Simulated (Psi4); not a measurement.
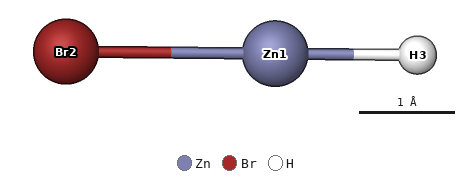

*The structure (ball-and-stick view, seen on its broad side; atoms are numbered from 1 in the order of the input). Sticks mark near contacts.*

**Run report: ZnHBr, property calculation**

The run: property calculation of ZnHBr, SMILES [ZnH][Br]. Method and program: B3LYP/cc-pVDZ, RKS (Psi4 1.11).

The geometry comes from this level: PBE0-D4/def2-TZVP.

Input file (input.inp)
```
memory 1600 MB

molecule system {
  0 1
  Zn    -0.193800    -0.111300    -0.118200
  Br     1.589400     0.729900     0.948500
  H     -1.406500    -0.683300    -0.843500
  symmetry c1
}

set {
  basis                cc-pVDZ
  puream               true
  scf_type             df
  dft_radial_points    99
  dft_spherical_points 590
  df_basis_scf         def2-universal-jkfit
}

e, wfn = energy('b3lyp', return_wfn=True)
oeprop(wfn, 'DIPOLE', 'QUADRUPOLE', 'MULLIKEN_CHARGES', 'LOWDIN_CHARGES', title='B3LYP')
```

Run on 1 thread of AMD EPYC (Zen 3), 64 GiB of memory available, shared host.

Launched with:
```bash
psi4 -i input.inp -o input.out -n 1
```

Output
```
Psi4 1.11 release

   => Loading Basis Set <=

    Name: CC-PVDZ
    Role: ORBITAL
    Keyword: BASIS

         ---------------------------------------------------------
                                   SCF
                              RKS Reference
                        1 Threads,   1525 MiB Core
         ---------------------------------------------------------

  ==> Geometry <==

    Molecular point group: c1
    Full point group: C1

    Geometry (in Angstrom), charge = 0, multiplicity = 1:

       Center              X                  Y                   Z               Mass
    ------------   -----------------  -----------------  -----------------  -----------------
         ZN          -0.000000472017    -0.000000696170    -1.219112177231    63.929142010000
         BR          -0.000000472017    -0.000000696170     1.022598903618    78.918337600000
         H            0.000066902886     0.000098673947    -2.743541698588     1.007825032230

  Running in c1 symmetry.

  Rotational constants: A = 1218956656.49579  B =      0.09106  C =      0.09106 [cm^-1]
  Rotational constants: A = 36543401224633.60156  B =   2729.93101  C =   2729.93101 [MHz]
  Nuclear repulsion =  263.194240811802160

  Charge       = 0
  Multiplicity = 1
  Electrons    = 66
  Nalpha       = 33
  Nbeta        = 33

  ==> Algorithm <==

  SCF Algorithm Type is DF.
  DIIS enabled.
  MOM disabled.
  Fractional occupation disabled.
  Guess Type is SAD.
  Energy threshold   = 1.00e-06
  Density threshold  = 1.00e-06
  Integral threshold = 1.00e-12

  ==> Primary Basis <==

  Basis Set: CC-PVDZ
    Blend: CC-PVDZ
    Number of shells: 29
    Number of basis functions: 75
    Number of Cartesian functions: 83
    Spherical Harmonics?: true
    Max angular momentum: 3

  ==> DFT Potential <==

   => LibXC <=

    Version 7.1.2

   => Composite Functional: B3LYP <=

    B3LYP Hyb-GGA Exchange-Correlation Functional

    Deriv               =              1
    GGA                 =           TRUE
    Meta                =          FALSE

    Exchange Hybrid     =           TRUE
    MP2 Hybrid          =          FALSE

   => Exchange Functionals <=

    0.0800   Slater exchange
    0.7200         Becke 88

   => Exact (HF) Exchange <=

    0.2000               HF

   => Correlation Functionals <=

    0.1900   Vosko, Wilk & Nusair (VWN5_RPA)
    0.8100   Lee, Yang & Parr

   => LibXC Density Thresholds  <==

    XC_HYB_GGA_XC_B3LYP:  1.00E-15

   => Molecular Quadrature <=

    Radial Scheme          =       TREUTLER
    Pruning Scheme         =           NONE
    Nuclear Scheme         =       TREUTLER

    Blocking Scheme        =         OCTREE
    BS radius alpha        =              1
    Pruning alpha          =              1
    Radial Points          =             99
    Spherical Points       =            590
    Total Points           =         166727
    Total Blocks           =           1341
    Max Points             =            256
    Max Functions          =             75
    Weights Tolerance      =       1.00E-15

   => Loading Basis Set <=

    Name: DEF2-UNIVERSAL-JKFIT
    Role: JKFIT
    Keyword: DF_BASIS_SCF

  ==> Integral Setup <==

  DFHelper Memory: AOs need 0.027 GiB; user supplied 0.806 GiB.
  SCF_SUBTYPE=INCORE selected. In-core MEM_DF algorithm will be used.
  Using in-core AOs.

  ==> MemDFJK: Density-Fitted J/K Matrices <==

    J tasked:                   Yes
    K tasked:                   Yes
    wK tasked:                   No
    Memory [MiB]:               825
    Algorithm:                 Core
    Schwarz Cutoff:           1E-12
    Mask sparsity (%):       0.0000
    Fitting Condition:        1E-10

   => Auxiliary Basis Set <=

  Basis Set: DEF2-UNIVERSAL-JKFIT
    Blend: DEF2-UNIVERSAL-JKFIT
    Number of shells: 124
    Number of basis functions: 548
    Number of Cartesian functions: 768
    Spherical Harmonics?: true
    Max angular momentum: 6

  Cached 100.0% of DFT collocation blocks in 0.312 [GiB].

  Minimum eigenvalue in the overlap matrix is 3.0212966376E-03.
  Reciprocal condition number of the overlap matrix is 8.0100957273E-04.
    Using symmetric orthogonalization.

  ==> Pre-Iterations <==

  SCF Guess: Superposition of Atomic Densities via on-the-fly atomic UHF (no occupation information).

   -------------------------
    Irrep   Nso     Nmo
   -------------------------
     A         75      75
   -------------------------
    Total      75      75
   -------------------------

  ==> Iterations <==

                           Total Energy        Delta E     RMS |[F,P]|

   @DF-RKS iter SAD: -4350.01021501432569   -4.35001e+03   0.00000e+00
   @DF-RKS iter   1: -4351.53188029442390   -1.52167e+00   5.30678e-02 ADIIS/DIIS
   @DF-RKS iter   2: -4307.41196242669048    4.41199e+01   1.17433e-01 ADIIS
   @DF-RKS iter   3: -4352.22179688729557   -4.48098e+01   5.11691e-02 ADIIS/DIIS
   @DF-RKS iter   4: -4354.26484503446500   -2.04305e+00   5.15971e-03 ADIIS/DIIS
   @DF-RKS iter   5: -4354.28465887837137   -1.98138e-02   1.51531e-03 ADIIS/DIIS
   @DF-RKS iter   6: -4354.29154560295956   -6.88672e-03   3.44342e-04 ADIIS/DIIS
   @DF-RKS iter   7: -4354.29186328994456   -3.17687e-04   6.25385e-05 DIIS
   @DF-RKS iter   8: -4354.29187613367321   -1.28437e-05   1.24874e-05 DIIS
   @DF-RKS iter   9: -4354.29187659954187   -4.65869e-07   2.13716e-06 DIIS
   @DF-RKS iter  10: -4354.29187660561092   -6.06906e-09   6.80563e-07 DIIS
  Energy and wave function converged.

  ==> Post-Iterations <==

   Electrons on quadrature grid:
      Ntotal   =   66.0000002574 ; deviation = 2.574e-07

    Orbital Energies [Eh]
    ---------------------

    Doubly Occupied:

       1A   -482.863235     2A   -347.297858     3A    -62.515319
       4A    -56.330890     5A    -56.329474     6A    -56.329474
       7A    -42.251282     8A    -37.229895     9A    -37.229895
      10A    -37.227745    11A     -8.695344    12A     -6.521082
      13A     -6.514951    14A     -6.514951    15A     -4.867314
      16A     -3.258239    17A     -3.258239    18A     -3.254899
      19A     -2.632299    20A     -2.630386    21A     -2.630386
      22A     -2.625514    23A     -2.625514    24A     -0.758860
      25A     -0.547673    26A     -0.538560    27A     -0.538560
      28A     -0.538013    29A     -0.538013    30A     -0.373877
      31A     -0.325370    32A     -0.293724    33A     -0.293724

    Virtual:

      34A     -0.033304    35A     -0.033304    36A     -0.029927
      37A      0.052093    38A      0.090781    39A      0.148811
      40A      0.148811    41A      0.242320    42A      0.429483
      43A      0.429483    44A      0.440956    45A      0.492123
      46A      0.492123    47A      0.553917    48A      0.553917
      49A      0.562546    50A      0.604658    51A      0.604659
      52A      0.674383    53A      0.773719    54A      0.773719
      55A      0.903752    56A      1.098129    57A      1.138307
      58A      1.138307    59A      1.183867    60A      1.469334
      61A      1.469334    62A      1.589434    63A      2.105316
      64A      3.511163    65A      3.511163    66A      3.601041
      67A      3.601041    68A      3.933465    69A      5.364361
      70A      5.364361    71A      5.368106    72A      5.368107
      73A      5.390569    74A      5.390569    75A      5.541856

    Final Occupation by Irrep:
              A
    DOCC [    33 ]
    NA   [    33 ]
    NB   [    33 ]

  @DF-RKS Final Energy: -4354.29187660561092

   => Energetics <=

    Nuclear Repulsion Energy =            263.1942408118021604
    One-Electron Energy =               -6590.1955030579274535
    Two-Electron Energy =                2103.7358756733533482
    DFT Exchange-Correlation Energy =    -131.0264900328396607
    Empirical Dispersion Energy =           0.0000000000000000
    VV10 Nonlocal Energy =                  0.0000000000000000
    Total Energy =                      -4354.2918766056109234

Computation Completed

Properties will be evaluated at   0.000000,   0.000000,   0.000000 [a0]

Properties computed using the SCF density matrix

 Multipole Moments:

 ------------------------------------------------------------------------------------
     Multipole            Electronic (a.u.)      Nuclear  (a.u.)        Total (a.u.)
 ------------------------------------------------------------------------------------

 L = 1.  Multiply by 2.5417464519 to convert [e a0] to [Debye]
 Dipole X            :         -0.0000994            0.0000684           -0.0000310
 Dipole Y            :         -0.0001467            0.0001010           -0.0000457
 Dipole Z            :          6.1051296           -6.6630711           -0.5579416
 Magnitude           :                                                    0.5579416

 ------------------------------------------------------------------------------------

	total time  =         14 seconds =       0.23 minutes

Properties will be evaluated at   0.000000,   0.000000,   0.000000 [a0]

Properties computed using the B3LYP density matrix

 Multipole Moments:

 ------------------------------------------------------------------------------------
     Multipole            Electronic (a.u.)      Nuclear  (a.u.)        Total (a.u.)
 ------------------------------------------------------------------------------------

 L = 1.  Multiply by 2.5417464519 to convert [e a0] to [Debye]
 Dipole X            :         -0.0000994            0.0000684           -0.0000310
 Dipole Y            :         -0.0001467            0.0001010           -0.0000457
 Dipole Z            :          6.1051296           -6.6630711           -0.5579416
 Magnitude           :                                                    0.5579416

 L = 2.  Multiply by 1.3450342976 to convert [e a0^2] to [Debye ang]
 Quadrupole XX       :        -24.2942993            0.0000000          -24.2942993
 Quadrupole XY       :         -0.0000000            0.0000000           -0.0000000
 Quadrupole XZ       :          0.0008032           -0.0006542            0.0001490
 Quadrupole YY       :        -24.2942994            0.0000000          -24.2942993
 Quadrupole YZ       :          0.0011846           -0.0009648            0.0002198
 Quadrupole ZZ       :       -343.5773411          316.8029246          -26.7744165
 Traceless XX        :        106.4276806         -105.6009749            0.8267057
 Traceless YY        :        106.4276806         -105.6009748            0.8267057
 Traceless ZZ        :       -212.8553612          211.2019497           -1.6534115

 ------------------------------------------------------------------------------------
  Mulliken Charges: (a.u.)
   Center  Symbol    Alpha    Beta     Spin     Total
       1    ZN    14.81859 14.81859  0.00000  0.36282
       2    BR    17.62797 17.62797  0.00000 -0.25594
       3     H     0.55344  0.55344  0.00000 -0.10688

   Total alpha = 33.00000, Total beta = 33.00000, Total charge =  0.00000

  Lowdin Charges: (a.u.)
   Center  Symbol    Alpha    Beta     Spin     Total
       1    ZN    15.00274 15.00274  0.00000 -0.00547
       2    BR    17.46633 17.46633  0.00000  0.06733
       3     H     0.53093  0.53093  0.00000 -0.06186

  Total alpha = 33.00000, Total beta = 33.00000, Total charge =  0.00000

    Psi4 run time: 0:00:13.99
```

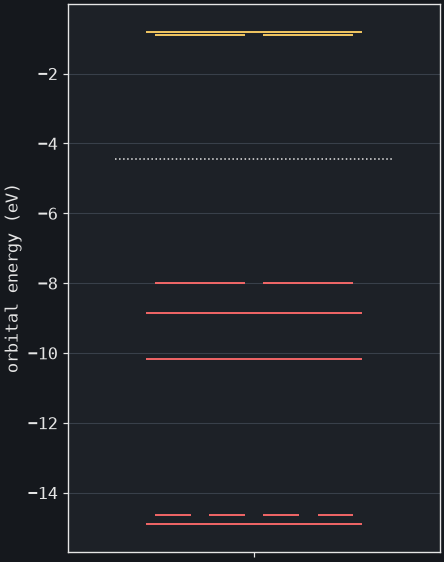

*Orbital energies near the frontier; the dotted line parts filled from empty levels, and levels within 0.02 eV of each other stand side by side.*

Highest filled −7.99 eV, lowest empty −0.91 eV, 7.08 eV apart.

Summary

| quantity | value |
| --- | --- |
| outcome | converged |
| total energy | −4354.291877 hartree |
| basis functions | 75 |
| HOMO | −7.99 eV |
| LUMO | −0.91 eV |
| dipole moment | 1.42 D |
| wall time | 15 s |
| peak memory | 1 GiB |
